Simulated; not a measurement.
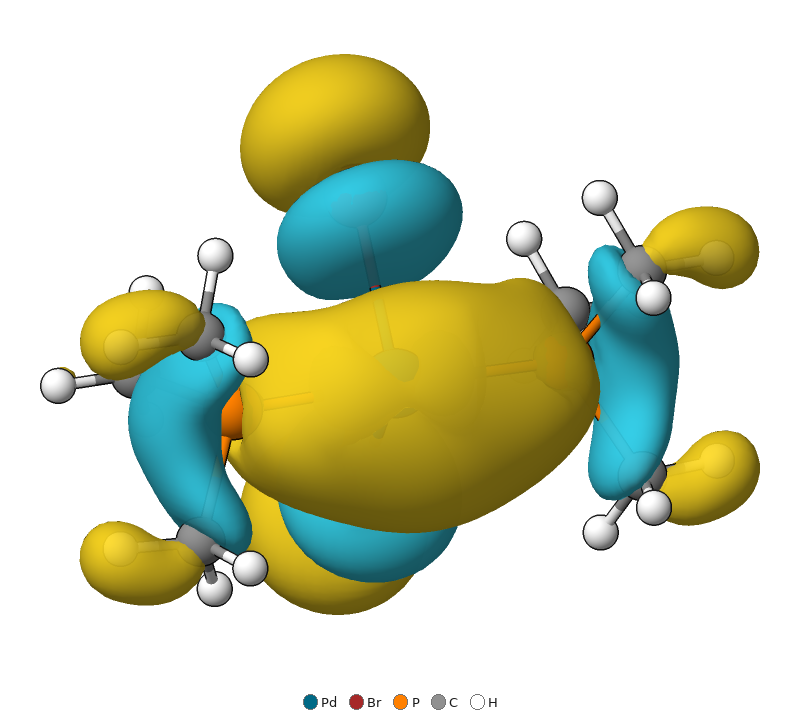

*C6H18Br2P2Pd (triplet). The HOMO (α) at ±0.05 Å⁻³ᐟ² (yellow and cyan are the two phases), seen at a tilt.*

Geometry: PBE-D4/def2-SVP; core potentials replace the inner electrons of Pd.

Level of theory: UKS PBE0-D4/def2-SVP.

The calculation's input:

```
crystal:
  periodic: [false, false, false]
  atoms:
    - {symbol: Pd, position_ang: [0.000720, 0.000129, -0.036596]}
    - {symbol: Br, position_ang: [2.117780, 0.003181, 1.422251]}
    - {symbol: P, position_ang: [0.002217, 2.368200, -0.135112]}
    - {symbol: C, position_ang: [-0.043191, 3.075619, 1.558825]}
    - {symbol: C, position_ang: [1.482407, 3.155320, -0.898836]}
    - {symbol: C, position_ang: [-1.436102, 3.154671, -0.976183]}
    - {symbol: H, position_ang: [-0.044455, 4.184459, 1.536985]}
    - {symbol: H, position_ang: [0.841306, 2.701181, 2.111801]}
    - {symbol: H, position_ang: [-0.954402, 2.698138, 2.064037]}
    - {symbol: H, position_ang: [2.380314, 2.753121, -0.387785]}
    - {symbol: H, position_ang: [1.537899, 2.883290, -1.971731]}
    - {symbol: H, position_ang: [1.456421, 4.260069, -0.798143]}
    - {symbol: H, position_ang: [-1.434596, 2.881936, -2.050320]}
    - {symbol: H, position_ang: [-2.360078, 2.753212, -0.513637]}
    - {symbol: H, position_ang: [-1.416228, 4.259555, -0.875635]}
    - {symbol: Br, position_ang: [-2.174293, -0.005439, 1.334300]}
    - {symbol: P, position_ang: [0.003392, -2.367803, -0.137846]}
    - {symbol: C, position_ang: [-1.443804, -3.154117, -0.963144]}
    - {symbol: C, position_ang: [1.475231, -3.153363, -0.919658]}
    - {symbol: C, position_ang: [-0.021346, -3.077621, 1.555521]}
    - {symbol: H, position_ang: [-1.421917, -4.258995, -0.862868]}
    - {symbol: H, position_ang: [-1.454878, -2.880735, -2.037068]}
    - {symbol: H, position_ang: [-2.362119, -2.752637, -0.489147]}
    - {symbol: H, position_ang: [1.518172, -2.879364, -1.992617]}
    - {symbol: H, position_ang: [2.379276, -2.752510, -0.418781]}
    - {symbol: H, position_ang: [1.451200, -4.258370, -0.821322]}
    - {symbol: H, position_ang: [0.868116, -2.700743, 2.098519]}
    - {symbol: H, position_ang: [-0.928007, -2.703944, 2.071883]}
    - {symbol: H, position_ang: [-0.019046, -4.186422, 1.532286]}
basis:
  gaussian: {orbitals: def2-SVP, initial_orbitals: start.molden}
magnetization: {spin_polarized: true, initial_magnetization: 2}
hamiltonian: {xc: pbe0, dispersion: d4}
scf: {omitted_lower_state_checks: [starts]}
output: {orbitals: {seedname: orbitals}}
```

Command:

```sh
dft run in.yaml --threads 6 --pin off --events-out ev --progress --plain --max-ram 7833MiB
```

> Where does this orbital lie, and at what energy?

By Hirshfeld shares it lies mainly on Pd1 (about 35 %), Br2 (about 20 %), Br16 (about 20 %), P3 (about 10 %) and P17 (about 10 %). Its energy is −5.28 eV.

Run time: the PBE0-D4/def2-SVP single point behind this (29 atoms in its input) took 48 s of wall time on 6 threads of Intel Xeon at 2.5 GHz. The host was shared, and the program was a development build.
